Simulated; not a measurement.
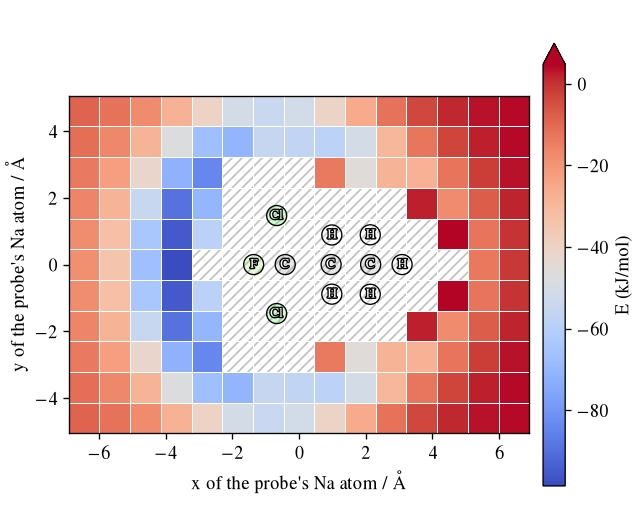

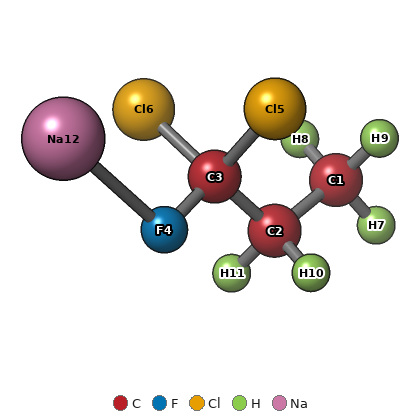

Energy landscape of C₃H₅Cl₂F (SMILES CCC(F)(Cl)Cl) with the probe Na+. The probe is moved over the molecule's main plane. First axis: x of the probe's Na atom. Second axis: y of the probe's Na atom. Nothing is relaxed (molecule and probe rigid). Grid: 15 × 11 points. At 41 points there is no value (left out of the scan, as a rule where atoms come close). Points are written as (first, second). Energies: kJ/mol, counted from molecule and probe far apart, each relaxed in its own basis (no counterpoise correction). Energies and slopes of some neighbouring points disagree (a jump in structure or state, or too coarse a mesh). These are results of RKS B3LYP-D4/def2-SVP, not measurements.

The picture shows one coloured cell a grid point, labelled circles for the molecule's atoms, projected on the plane, one colour for all values above the top of the scale, hatched blanks where no value was computed. The second picture is the structure at the lowest point.

**Describe this landscape.**

The lowest grid point is at (−3.68 Å, 0.00 Å) [nearest 1 F at 2.56 Å], −99 kJ/mol from molecule and probe far apart, each relaxed in its own basis (no counterpoise correction). The highest grid point, (4.60 Å, −0.92 Å) [nearest 1 H at 1.81 Å], lies 103 kJ/mol above the lowest.

Each point was launched as `dft run input.yaml --threads 1 --pin off --max-ram 2560MiB --backend cpu --events-out ev --progress --plain --runs-dir out`. Time for the 124 points that were run: 21 min on 1 thread of Arm Neoverse V2, on a shared host.
